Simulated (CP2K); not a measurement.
# C2H5Si (SMILES C=C[SiH2]): UPBE/DZVP-MOLOPT-SR-GTH (core potential)

Aim: the vertical doublet–quartet gap of C2H5Si at UPBE/DZVP-MOLOPT-SR-GTH (core potential), from 2 runs. 

The results are computed with CP2K 2026.2.

1 further run of the same task is left out (set aside as unsound or not needed).

## (1) The system as given

The species is C2H5Si (8 atoms), meant as a doublet with charge 0. SMILES: `C=C[SiH2]`. The coordinates come from a PBE0-D4/def2-TZVP relaxation.

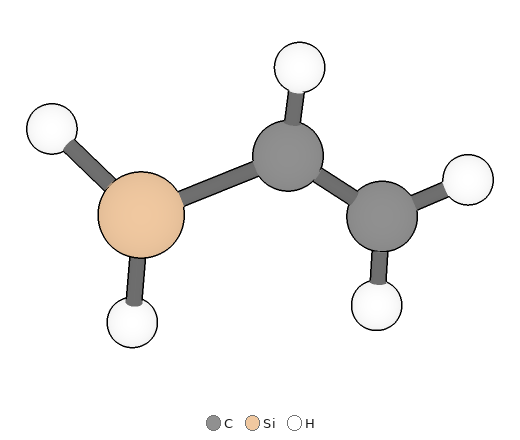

The structure, seen from a chosen angle (carbon grey, silicon light orange, hydrogen white).

## (2) The energy at UPBE/DZVP-MOLOPT-SR-GTH (core potential)

molecule.inp

```
&FORCE_EVAL
   METHOD QUICKSTEP
   &DFT
      BASIS_SET_FILE_NAME BASIS_MOLOPT
      POTENTIAL_FILE_NAME GTH_POTENTIALS
      CHARGE 0
      MULTIPLICITY 2
      UNRESTRICTED_KOHN_SHAM T
      &QS
         METHOD GPW
         EPS_DEFAULT 1.0E-10
      &END
      &MGRID
         CUTOFF 400
         REL_CUTOFF 50
         NGRIDS 4
      &END
      &POISSON
         PERIODIC NONE
         POISSON_SOLVER MULTIPOLE
      &END
      &SCF
         SCF_GUESS ATOMIC
         EPS_SCF 1.0E-05
         MAX_SCF 40
         &OT ON
            MINIMIZER DIIS
            PRECONDITIONER FULL_ALL
         &END
         &OUTER_SCF
            EPS_SCF 1.0E-05
            MAX_SCF 2
         &END
      &END
      &XC
         &XC_FUNCTIONAL PBE
         &END
      &END
      &PRINT
         &MOMENTS
            PERIODIC F
            REFERENCE COM
            MAX_MOMENT 1
         &END
         &MO_CUBES
            NLUMO 2
            NHOMO -1
            WRITE_CUBE F
         &END
         &HIRSHFELD OFF
         &END
      &END
   &END
   &SUBSYS
      &CELL
         ABC [angstrom] 9.7 10.6 10.4
         PERIODIC NONE
      &END
      &COORD
         UNIT bohr
         C     -0.7721421     1.7578232    -1.6589906
         C     -0.6759550     0.6593254     0.6171846
         Si     1.6750532    -1.7262648     1.5261428
         H      0.5030451     1.2186844    -3.1745509
         H     -2.1335008     3.2284081    -2.1008085
         H     -1.9968736     1.3023992     2.0582897
         H      2.8941156    -2.9179261    -0.7088363
         H      0.6803014    -3.6305418     3.3361225
      &END
      &TOPOLOGY
         &CENTER_COORDINATES
         &END
      &END
      &KIND C
         BASIS_SET DZVP-MOLOPT-SR-GTH-q4
         POTENTIAL GTH-PBE-q4
      &END
      &KIND Si
         BASIS_SET DZVP-MOLOPT-SR-GTH-q4
         POTENTIAL GTH-PBE-q4
      &END
      &KIND H
         BASIS_SET DZVP-MOLOPT-SR-GTH-q1
         POTENTIAL GTH-PBE-q1
      &END
   &END
&END

&GLOBAL
   PROJECT_NAME molecule
   RUN_TYPE ENERGY
   PRINT_LEVEL MEDIUM
&END
```

The run is started by

```console
$ OMP_NUM_THREADS=1 cp2k.psmp molecule.inp > molecule.out
```

What it wrote, cut to the lines that bear on the results:

```text
CP2K| version string:                                       CP2K version 2026.2
[...]
 GLOBAL| Method name                                                        CP2K
[...]
 GLOBAL| Run type                                                         ENERGY
[...]
 DFT| Spin unrestricted (spin-polarized) Kohn-Sham calculation               UKS
 DFT| Multiplicity                                                             2
[...]
 DFT| Charge                                                                   0
[...]
 FUNCTIONAL| PBE:
 QS| Method:                                                                 GPW
[...]
 QS| Density cutoff [a.u.]:                                                200.0
[...]
 QS| Relative density cutoff [a.u.]:                                        25.0
[...]
                             - Atoms:                                          8
[...]
                             - Spherical basis functions:                     64
[...]
 Number of electrons:                                                          9
[...]
     1 OT DIIS     0.15E+00    3.1     0.09356142       -16.7346880808 -1.67E+01
[...]
    18 OT DIIS     0.15E+00    3.5     0.00000951       -18.1720571890 -6.20E-08
  *** SCF run converged in    18 steps ***
[...]
  Overlap energy of the core charge distribution:               0.00000183645854
  Self energy of the core charge distribution:                -43.98037807601840
  Core Hamiltonian energy:                                     12.95844068182574
  Hartree energy:                                              19.24931820247265
  Exchange-correlation energy:                                 -6.39943983371788
  Total energy:                                               -18.17205718897935
[...]
                     Mulliken Population Analysis
 #  Atom  Element  Kind  Atomic population (alpha,beta) Net charge  Spin moment
       1     C        1         2.159584     1.942483    -0.102067     0.217101
       2     C        1         2.032549     2.113335    -0.145884    -0.080786
       3     Si       2         2.443205     1.595531    -0.038736     0.847675
       4     H        3         0.469591     0.474083     0.056326    -0.004491
       5     H        3         0.469424     0.470868     0.059708    -0.001444
       6     H        3         0.466977     0.467386     0.065637    -0.000409
       7     H        3         0.479730     0.468838     0.051431     0.010892
       8     H        3         0.478939     0.467477     0.053584     0.011462
 # Total charge and spin        9.000000     8.000000     0.000000     1.000000
[...]
  Dipole moment [Debye]
    X= -0.2368514E+00 Y=  0.4362702E+00 Z= -0.1804857E+00  Total=      0.5282096
[...]
 HOMO - LUMO gap [eV] :    4.003530
 ENERGY| Total FORCE_EVAL ( QS ) energy [hartree]            -18.172057188979348
[...]
```

Run time: 68 s. Hardware: 1 thread of Intel Xeon Platinum 8259CL at 2.50GHz (Skylake/Cascade Lake), shared host; peak memory 1.1 GiB.

## (3) The quartet at the same level

molecule.xyz

```xyz
8

C     -0.408600     0.930200    -0.877900
C     -0.357700     0.348900     0.326600
Si     0.886400    -0.913500     0.807600
H      0.266200     0.644900    -1.679900
H     -1.129000     1.708400    -1.111700
H     -1.056700     0.689200     1.089200
H      1.531500    -1.544100    -0.375100
H      0.360000    -1.921200     1.765400
```

gas.inp

```
&GLOBAL
  PROJECT gas
  RUN_TYPE ENERGY
  PRINT_LEVEL MEDIUM
&END GLOBAL
&FORCE_EVAL
  METHOD Quickstep
  &DFT
    BASIS_SET_FILE_NAME BASIS_MOLOPT
    POTENTIAL_FILE_NAME GTH_POTENTIALS
    CHARGE 0
    MULTIPLICITY 4
    UKS T
    &QS
      METHOD GPW
      EPS_DEFAULT 1.0E-10
    &END QS
    &MGRID
      CUTOFF 400
      REL_CUTOFF 50
      NGRIDS 4
    &END MGRID
    &POISSON
      PERIODIC NONE
      POISSON_SOLVER MULTIPOLE
    &END POISSON
    &SCF
      SCF_GUESS ATOMIC
      EPS_SCF 1.0E-05
      MAX_SCF 40
      &OT ON
        MINIMIZER DIIS
        PRECONDITIONER FULL_ALL
      &END OT
      &OUTER_SCF
        EPS_SCF 1.0E-05
        MAX_SCF 2
      &END OUTER_SCF
    &END SCF
    &XC
      &XC_FUNCTIONAL PBE
      &END XC_FUNCTIONAL
    &END XC
    &PRINT
      &MOMENTS
        PERIODIC F
        REFERENCE COM
        MAX_MOMENT 1
      &END MOMENTS
      &MO_CUBES
        NLUMO 2
        NHOMO -1
        WRITE_CUBE F
      &END MO_CUBES
      &HIRSHFELD OFF
      &END HIRSHFELD
    &END PRINT
  &END DFT
  &SUBSYS
    &CELL
      ABC [angstrom] 9.7 10.6 10.4
      PERIODIC NONE
    &END CELL
    &TOPOLOGY
      COORD_FILE_NAME molecule.xyz
      COORD_FILE_FORMAT XYZ
      &CENTER_COORDINATES
      &END CENTER_COORDINATES
    &END TOPOLOGY
    &KIND C
      BASIS_SET DZVP-MOLOPT-SR-GTH-q4
      POTENTIAL GTH-PBE-q4
    &END KIND
    &KIND Si
      BASIS_SET DZVP-MOLOPT-SR-GTH-q4
      POTENTIAL GTH-PBE-q4
    &END KIND
    &KIND H
      BASIS_SET DZVP-MOLOPT-SR-GTH-q1
      POTENTIAL GTH-PBE-q1
    &END KIND
  &END SUBSYS
&END FORCE_EVAL
```

The run is started by

```console
$ OMP_NUM_THREADS=1 cp2k.psmp -i gas.inp -o gas.out
```

What it wrote, cut to the lines that bear on the results:

```text
CP2K| version string:                                       CP2K version 2026.2
[...]
 GLOBAL| Method name                                                        CP2K
[...]
 GLOBAL| Run type                                                         ENERGY
[...]
 DFT| Spin unrestricted (spin-polarized) Kohn-Sham calculation               UKS
 DFT| Multiplicity                                                             4
[...]
 DFT| Charge                                                                   0
[...]
 FUNCTIONAL| PBE:
 QS| Method:                                                                 GPW
[...]
 QS| Density cutoff [a.u.]:                                                200.0
[...]
 QS| Relative density cutoff [a.u.]:                                        25.0
[...]
                             - Atoms:                                          8
[...]
                             - Spherical basis functions:                     64
[...]
 Number of electrons:                                                         10
[...]
     1 OT DIIS     0.15E+00    3.1     0.10053824       -16.3761809778 -1.64E+01
[...]
    24 OT DIIS     0.15E+00    3.7     0.00000875       -18.0012245235 -3.52E-08
  *** SCF run converged in    24 steps ***
[...]
  Overlap energy of the core charge distribution:               0.00000183645881
  Self energy of the core charge distribution:                -43.98037807601840
  Core Hamiltonian energy:                                     13.32442294523920
  Hartree energy:                                              19.13543128945656
  Exchange-correlation energy:                                 -6.48070251862154
  Total energy:                                               -18.00122452348538
[...]
  Dipole moment [Debye]
    X= -0.7420830E+00 Y=  0.7211859E+00 Z= -0.2093870E+00  Total=      1.0557648
[...]
 HOMO - LUMO gap [eV] :    1.855231
 ENERGY| Total FORCE_EVAL ( QS ) energy [hartree]            -18.001224523485384
[...]
```

It took 87 s on 1 thread of Intel Xeon Platinum 8259CL at 2.50GHz (Skylake/Cascade Lake), shared host; peak memory 1.1 GiB.

## (4) Outcome

Level: UPBE/DZVP-MOLOPT-SR-GTH (core potential).

| quantity | value |
| --- | --- |
| doublet: total energy | -18.17206 Eh |
| doublet: dipole moment | 0.53 D |
| doublet: HOMO energy (highest over α and β) | -4.65 eV |
| doublet: LUMO energy (lowest over α and β) | -2.96 eV |
| doublet: ⟨S²⟩ | 0.759 |
| quartet: total energy | -18.00122 Eh |
| quartet: dipole moment | 1.06 D |
| quartet: HOMO energy (highest over α and β) | -2.29 eV |
| quartet: ⟨S²⟩ | 3.759 |
| vertical energy of the quartet above the doublet | 4.649 eV |

At this shape the quartet lies 4.65 eV (107 kcal/mol) above the doublet.
